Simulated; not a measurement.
## Electronic structure of CH$_{2}$GaNO in real space

```xyz
6

N     1.3476   -2.2447    1.8915
C     0.7219   -1.4661    1.3192
Ga   -0.5096    1.6195   -1.5972
O    -0.9228    0.5618   -0.1643
H     0.1266   -0.7234    0.7729
H    -1.7709    0.5497    0.2988
```

At this geometry the atoms fall into two loosely joined parts.

Level of theory: RKS CAM-B3LYP/def2-SVP.

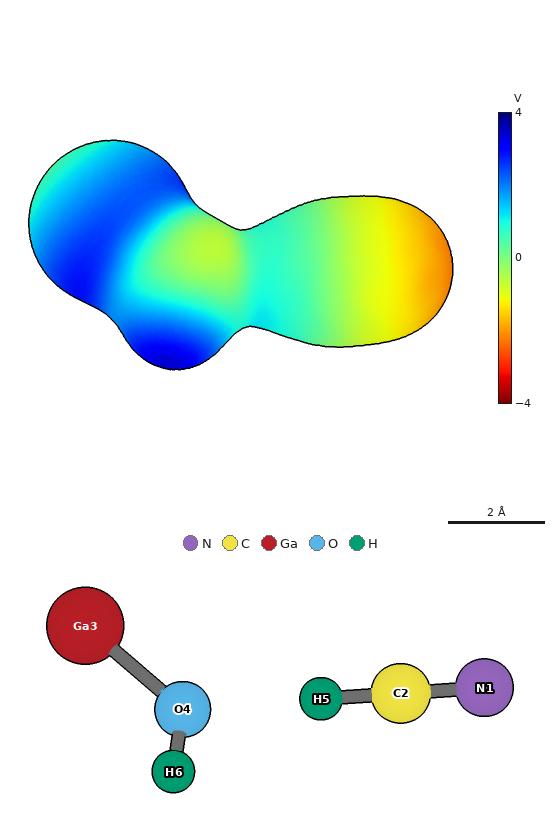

Figure 1. The molecular electrostatic potential painted on the density surface at 0.004 e/bohr³, seen at a tilt; the colour scale runs from red (negative) to blue (positive). The bare structure is drawn below in the same view.

### Describe the electrostatic potential map.

The most negative region (about −2.3 V) lies over N1, the most positive (about +3.3 V) over H6. N1 is a likely acceptor of a hydrogen bond.

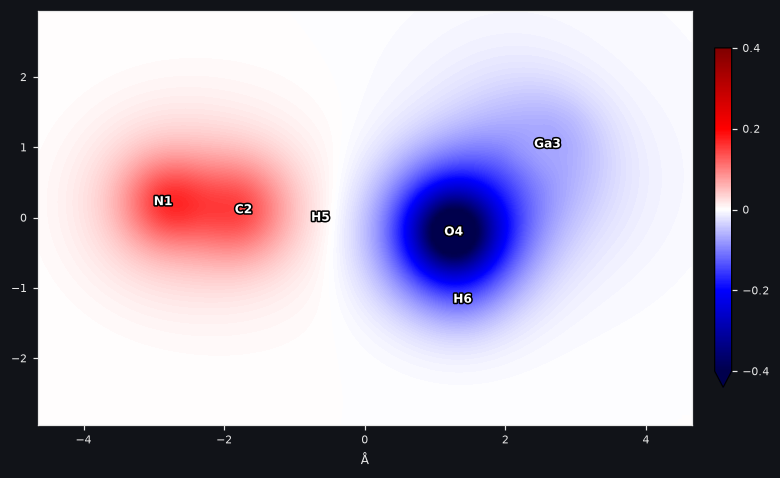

Figure 2. The HOMO−1 on a plane 0.8 Å above the molecular plane (values in Å⁻³ᐟ²; the overall sign is arbitrary).

### Where does this orbital lie, and at what energy?

By Hirshfeld shares it lies mainly on O4 (about 70 %), Ga3 (about 10 %) and N1 (about 10 %); it changes sign across the molecular plane (π type). Its energy is −10.73 eV.

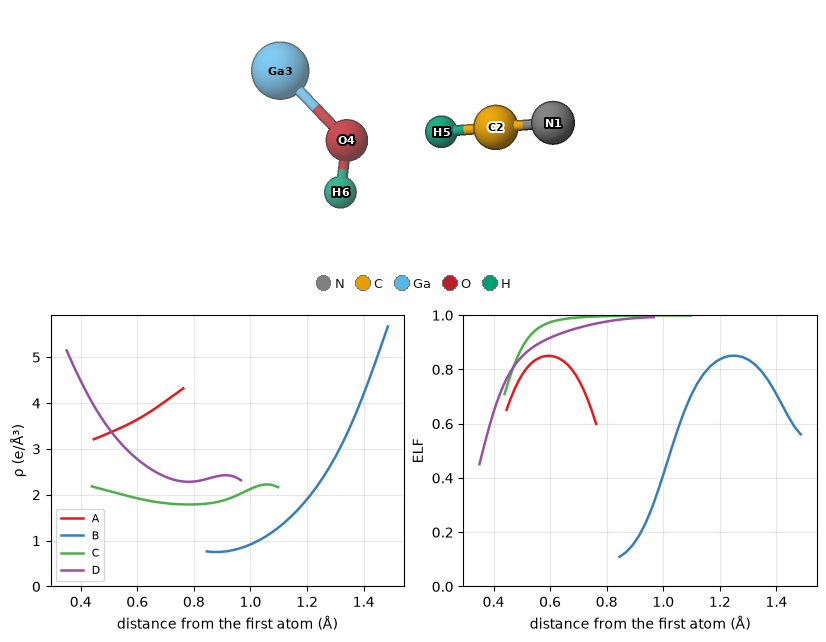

Figure 3. Electron density and electron localisation function along straight lines between neighbouring atoms. The curves leave out the atomic cores. The structure is drawn too.

### Which curve belongs to which contact (C–H, C–N, Ga–O and O–H)? The first atom named is at distance zero.

Curve A: C–N (1.15 Å): ρ at the midpoint is about 3.6 e/Å³; the ELF peaks at about 0.85 between the atoms: a short, multiple covalent bond. Curve B: Ga–O (1.83 Å): ρ is about 0.77 e/Å³ halfway; the ELF peaks at about 0.85 in the valence shell of O, 0.6 Å from its nucleus, and is about 0.20 at the midpoint. Curve C: C–H (1.10 Å): the density is about 2 e/Å³ at the midpoint; the ELF climbs to about 1 towards the hydrogen, as it does in any bond to H; a covalent bond by its length. Curve D: O–H (0.97 Å): ρ is about 3.6 e/Å³ halfway; the ELF climbs to about 1 towards the hydrogen; a covalent bond by its length.

Cost: the CAM-B3LYP/def2-SVP relaxation behind this (6 atoms in its input) needed 38 s (wall time) on 2 threads of Arm Neoverse V1, with a peak memory of 0.19 GiB. Launch command: `dft run input.yaml --threads 2 --pin off --max-ram 3072MiB --backend cpu --events-out ev --progress --plain --runs-dir out`. The host was shared, and the program was a development build.
